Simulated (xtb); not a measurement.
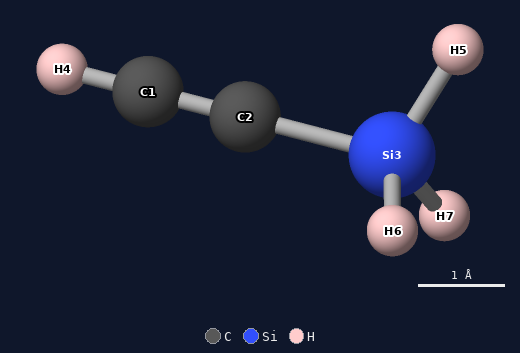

The input geometry (ball-and-stick view, seen at a tilt; atoms are numbered from 1 in the order of the input).

**Molecular dynamics, with input and output: C2H4Si (charge −1)**

The run: molecular dynamics of C2H4Si, charge −1, multiplicity 2. Method and program: GFN1-xTB, ALPB solvent ethanol (xtb 6.7.1).

The run did not end well. The geometry comes from this level: PBE0-D4/def2-TZVP.

### The program's output
```
* xtb version 6.7.1
   ID    Z sym.   atoms
    1    6 c      1, 2
    2   14 si     3
    3    1 h      4-7

           -------------------------------------------------
          |                Calculation Setup                |
           -------------------------------------------------

          program call               : xtb coord --alpb ethanol --md -I detailed.inp --gfn 1
          coordinate file            : coord
          omp threads                :                     1

           -------------------------------------------------
          |                 G F N 1 - x T B                 |
           -------------------------------------------------

      * Hamiltonian:
        H0-scaling (s, p, d)           1.850000    2.250000    2.000000
        zeta-weighting                 0.000000
      * Dispersion:
        s8                             2.400000
        a1                             0.630000
        a2                             5.000000
        s9                             0.000000
      * Repulsion:
        kExp                           1.500000
        rExp                           1.000000
      * Coulomb:
        alpha                          2.000000
        third order                    atomic
        anisotropic                    false
      * Halogen bond correction:
        rad-scale                      1.300000
        damping                        0.440000

      * Solvation model:               ALPB
        Solvent                        ethanol
        Parameter file                 internal GFN1-xTB/ALPB
        Dielectric constant                2.5300E+01
        Reference state                gsolv [1 M gas/solution]
        Free energy shift                  3.9695E-03 Eh       2.4909E+00 kcal/mol
        Temperature                        3.5000E+02 K
        Density                            7.8930E-01 kg/L
        Solvent mass                       4.6070E+01 g/mol
        Interaction kernel             P16
        Born radius scaling (c1)           1.6636E+00
        Born radii integrator          GBOBC
        Born offset                        0.0000E+00 a0       0.0000E+00 AA
        H-bond correction              true
        Ion screening                  false
        Surface tension                    1.0000E-05 Eh       1.5569E+01 dyn/cm
        Grid points                               230 per atom

          ...................................................
          :                      SETUP                      :
          :.................................................:
          :  # basis functions                  26          :
          :  # atomic orbitals                  25          :
          :  # shells                           15          :
          :  # electrons                        17          :
          :  # halogen bonds                     0          :
          :  max. iterations                   250          :
          :  Hamiltonian                  GFN1-xTB          :
          :  restarted?                      false          :
          :  GBSA solvation                   true          :
          :  PC potential                    false          :
          :  electronic temp.          300.0000000     K    :
          :  accuracy                    1.0000000          :
          :  -> integral cutoff          0.2500000E+02      :
          :  -> integral neglect         0.1000000E-07      :
          :  -> SCF convergence          0.1000000E-05 Eh   :
          :  -> wf. convergence          0.2000000E-04 e    :
          :  Broyden damping             0.4000000          :
          :  net charge                         -1          :
          :  unpaired electrons                  1          :
          ...................................................

 iter      E             dE          RMSdq      gap      omega  full diag
   1     -8.5403370 -0.854034E+01  0.888E+00    0.00       0.0  T
   2     -8.5529060 -0.125690E-01  0.537E+00    0.00       1.0  T
   3     -8.5532862 -0.380219E-03  0.333E-01    0.00       1.0  T
   4     -8.5534348 -0.148639E-03  0.118E-01    0.00       1.0  T
   5     -8.5534461 -0.112637E-04  0.462E-02    0.00       1.0  T
   6     -8.5534484 -0.227035E-05  0.210E-02    0.00       1.8  T
   7     -8.5534491 -0.754398E-06  0.261E-03    0.00      14.5  T
   8     -8.5534491 -0.114966E-07  0.417E-04    0.00      90.6  T
   9     -8.5534491 -0.140350E-10  0.121E-04    0.00     311.4  T
  10     -8.5534491 -0.255405E-10  0.546E-05    0.00     691.8  T

   *** convergence criteria satisfied after 10 iterations ***

         #    Occupation            Energy/Eh            Energy/eV
      -------------------------------------------------------------
         1        2.0000           -0.5610977             -15.2682
       ...           ...                  ...                  ...
         3        2.0000           -0.4925340             -13.4025
         4        2.0000           -0.4338549             -11.8058
         5        2.0000           -0.4338478             -11.8056
         6        2.0000           -0.4150147             -11.2931
         7        2.0000           -0.3779621             -10.2849
         8        2.0000           -0.3779616             -10.2849
         9        0.5006           -0.1742336              -4.7411 (HOMO)
        10        0.4994           -0.1742294              -4.7410 (LUMO)
        11                         -0.1281701              -3.4877
        12                         -0.0853373              -2.3221
        13                         -0.0853224              -2.3217
        14                         -0.0376923              -1.0257
       ...                                ...                  ...
        25                          1.4520000              39.5109
      -------------------------------------------------------------
                  HL-Gap            0.0000042 Eh            0.0001 eV
             Fermi-level           -0.2251646 Eh           -6.1270 eV

 SCC (total)                   0 d,  0 h,  0 min,  0.006 sec
 SCC setup                      ...        0 min,  0.000 sec (  3.352%)
 Dispersion                     ...        0 min,  0.000 sec (  0.458%)
 classical contributions        ...        0 min,  0.000 sec (  0.144%)
 integral evaluation            ...        0 min,  0.001 sec ( 23.618%)
 iterations                     ...        0 min,  0.002 sec ( 30.701%)
 molecular gradient             ...        0 min,  0.002 sec ( 39.710%)
 printout                       ...        0 min,  0.000 sec (  1.861%)

         :::::::::::::::::::::::::::::::::::::::::::::::::::::
         ::                     SUMMARY                     ::
         :::::::::::::::::::::::::::::::::::::::::::::::::::::
         :: total energy              -8.389056239835 Eh    ::
         :: total w/o Gsasa/hb        -8.387171913524 Eh    ::
         :: gradient norm              0.198246433729 Eh/a0 ::
         :: HOMO-LUMO gap              0.000115486886 eV    ::
         ::.................................................::
         :: SCC energy                -8.553449117753 Eh    ::
         :: -> electrostatic           0.101227058428 Eh    ::
         :: -> Gsolv                  -0.076430885955 Eh    ::
         ::    -> Gelec               -0.074546559645 Eh    ::
         ::    -> Gsasa               -0.005311487347 Eh    ::
         ::    -> Ghb                 -0.000542381707 Eh    ::
         ::    -> Gshift               0.003969542743 Eh    ::
         :: repulsion energy           0.166113040996 Eh    ::
         :: dispersion energy         -0.001720163078 Eh    ::
         :: halogen bond corr.         0.000000000000 Eh    ::
         :: add. restraining           0.000000000000 Eh    ::
         :: total charge              -1.000000000000 e     ::
         :::::::::::::::::::::::::::::::::::::::::::::::::::::

           -------------------------------------------------
          |                Property Printout                |
           -------------------------------------------------

    * Orbital Energies and Occupations

         #    Occupation            Energy/Eh            Energy/eV
      -------------------------------------------------------------
         1        2.0000           -0.5610977             -15.2682
         2        2.0000           -0.5408052             -14.7161
         3        2.0000           -0.4925340             -13.4025
         4        2.0000           -0.4338549             -11.8058
         5        2.0000           -0.4338478             -11.8056
         6        2.0000           -0.4150147             -11.2931
         7        2.0000           -0.3779621             -10.2849
         8        2.0000           -0.3779616             -10.2849
         9        0.5006           -0.1742336              -4.7411 (HOMO)
        10        0.4994           -0.1742294              -4.7410 (LUMO)
        11                         -0.1281701              -3.4877
        12                         -0.0853373              -2.3221
        13                         -0.0853224              -2.3217
        14                         -0.0376923              -1.0257
        15                         -0.0187502              -0.5102
        16                         -0.0187470              -0.5101
        17                         -0.0065990              -0.1796
        18                          0.1005352               2.7357
        19                          0.1005389               2.7358
        20                          0.2661445               7.2422
       ...                                ...                  ...
        25                          1.4520000              39.5109
      -------------------------------------------------------------
                  HL-Gap            0.0000042 Eh            0.0001 eV
             Fermi-level           -0.2251646 Eh           -6.1270 eV

  Mulliken/CM5 charges         n(s)   n(p)   n(d)
     1c    -0.27747 -0.32629   1.074  3.203  0.000
     2c    -0.18515 -0.14978   1.102  3.084  0.000
     3si   -0.24045 -0.52284   1.213  2.331  0.697
     4h    -0.00227  0.05112   1.002  0.000  0.000
     5h    -0.09825 -0.01745   1.098  0.000  0.000
     6h    -0.09820 -0.01737   1.098  0.000  0.000
     7h    -0.09821 -0.01739   1.098  0.000  0.000

Wiberg/Mayer (AO) data.
largest (>0.10) Wiberg bond orders for each atom

 ---------------------------------------------------------------------------
     #   Z sym  total        # sym  WBO       # sym  WBO       # sym  WBO
 ---------------------------------------------------------------------------
     1   6 c    3.475 --     2 c    2.336     4 h    0.985     3 si   0.139
     2   6 c    3.787 --     1 c    2.336     3 si   1.413
     3  14 si   4.377 --     2 c    1.413     6 h    0.938     7 h    0.938
                             5 h    0.938     1 c    0.139
     4   1 h    0.999 --     1 c    0.985
     5   1 h    0.977 --     3 si   0.938
     6   1 h    0.977 --     3 si   0.938
     7   1 h    0.977 --     3 si   0.938
 ---------------------------------------------------------------------------

Topologies differ in total number of bonds
Writing topology from bond orders to xtbtopo.mol

 dipole moment from electron density (au)
     X       Y       Z
   0.0922   0.3611  -0.0206  total (Debye):    0.949

           -------------------------------------------------
          | TOTAL ENERGY               -8.389056239835 Eh   |
          | GRADIENT NORM               0.198246433729 Eh/α |
          | HOMO-LUMO GAP               0.000115486886 eV   |
           -------------------------------------------------
           -------------------------------------------------
          |               Molecular Dynamics                |
           -------------------------------------------------
 trajectories on xtb.trj or xtb.trj.<n>

 MD time /ps        :    0.10
 dt /fs             :    1.00
 SCC accuracy       :    5.00
 temperature /K     :  350.00
 max steps          :   100
 block length (av.) :  5000
 dumpstep(trj) /fs  :    4.00     4
 dumpstep(coords)/fs: 1000.00  1000
 H atoms mass (amu) :     1
 # deg. of freedom  :    21
 SHAKE off
 Berendsen THERMOSTAT on
         time (ps)    <Epot>      Ekin   <T>   T     Etot
      0    0.00      0.00000   0.0316    0.    0.    -8.35747
   0.0000000000000000                       Infinity
 MD is unstable, emergency exit
 but still taking it as converged!
 average properties
 Epot               :  -21.621623414701123
 Epot (accurate SCC):  -175.57288956411506
 Ekin               :                  Infinity
 Etot               :                  Infinity
 T                  :                  Infinity
 normal exit of md()
########################################################################
[ERROR] Runtime exception occurred
-5- xtb_calculator_singlepoint: Electronic structure method terminated
-4- scf: Setup of Coulomb evaluator failed
-3- type_latticepoint_update: Could not generate lattice points
-2- xtb_calculator_singlepoint: Electronic structure method terminated
-1- scf: Self consistent charge iterator did not converge
########################################################################

------------------------------------------------------------------------
------------------------------------------------------------------------
 total:
 *  cpu-time:     0 d,  0 h,  0 min,  0.310 sec
 * ratio c/w:     1.000 speedup
 SCF:
 *  cpu-time:     0 d,  0 h,  0 min,  0.006 sec
 * ratio c/w:     1.000 speedup
 MD:
 *  cpu-time:     0 d,  0 h,  0 min,  0.298 sec
 * ratio c/w:     1.000 speedup
```

### Standard error
```
normal termination of xtb
```

### Trajectory as extended XYZ (Å, eV, eV/Å), 3 frames, from step=0 to step=2
```
7
Properties=species:S:1:pos:R:3 step=0 time_fs=0.0 energy=-228.27785
C    -0.5807   -1.8714    0.1722
C    -0.2185   -0.7265    0.0624
Si    0.3298    1.0043   -0.1038
H    -0.9010   -2.8835    0.2693
H    -0.0945    1.5283   -1.4250
H    -0.2817    1.8181    0.9749
H     1.8079    1.0629    0.0044
7
Properties=species:S:1:pos:R:3 step=1 time_fs=4.0 energy=-228.44437
C    -0.5924   -1.9302    0.1847
C    -0.2365   -0.7009    0.0349
Si    0.3386    1.0074   -0.0867
H    -0.7732   -2.9654    0.3851
H     0.0293    1.6984   -1.4845
H    -0.3446    1.9337    0.8340
H     1.8859    1.2104   -0.1878
7
Properties=species:S:1:pos:R:3 step=2 time_fs=8.0 energy=-228.03482
C    -0.6097   -1.9783    0.1881
C    -0.2563   -0.6722    0.0102
Si    0.3476    1.0057   -0.0733
H    -0.6251   -2.9923    0.5119
H     0.1532    1.8096   -1.4106
H    -0.3476    1.9975    0.6793
H     1.8113    1.3425   -0.3539
```

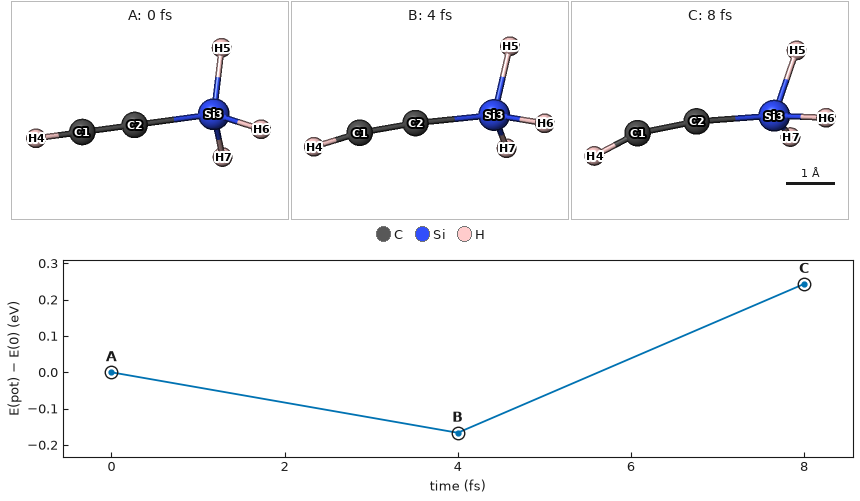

Frames of the molecular dynamics (ball-and-stick, seen at a tilt) above the curves, on which the letters mark them. The trajectory kept here has 3 frames over 8 fs. The potential energy ends 0.243 eV above its first value. After an unweighted best fit of the last frame on the first, the root-mean-square displacement is 0.25 Å, and H5 has moved furthest (0.41 Å).

This output came from the following input.

### Input file (coord)
```
$coord
     -1.097363960570     -3.536433469625      0.325410838661  c
     -0.412905158231     -1.372886029541      0.117918910177  c
      0.623231675902      1.897851946962     -0.196153571736  si
     -1.702643238288     -5.449025280358      0.508903245362  h
     -0.178579118777      2.888068436266     -2.692859727592  h
     -0.532335849307      3.435711067182      1.842293998898  h
      3.416435860711      2.008589897865      0.008314794948  h
$end
```

### File .CHRG
```
-1
```

### File .UHF
```
1
```

### File detailed.inp
```
$md
   temp=350
   time=0.1
   step=1
   dump=4
   hmass=1
   shake=0
   sccacc=5
$end
```

Launch command:
```bash
xtb coord --alpb ethanol --md -I detailed.inp --gfn 1 > coord.out 2> xtb.err
```

### Outcome

| quantity | value |
| --- | --- |
| outcome | not converged |
| trajectory | 3 frames kept, 8 fs |
| electrons treated | 17 |
| potential energy (first step) | −8.389056 hartree |
| dispersion energy (first step) | −0.001720 hartree |
| solvation energy (first step) | −0.076431 hartree |
| basis functions (first step) | 26 |
| hardware | 1 thread of Intel Xeon @ 2.50GHz (Skylake/Cascade Lake), 16 GiB of memory available, shared host |
| peak memory | 0.07 GiB |

### Diagnosis

The run did not converge. Its last values are not results.
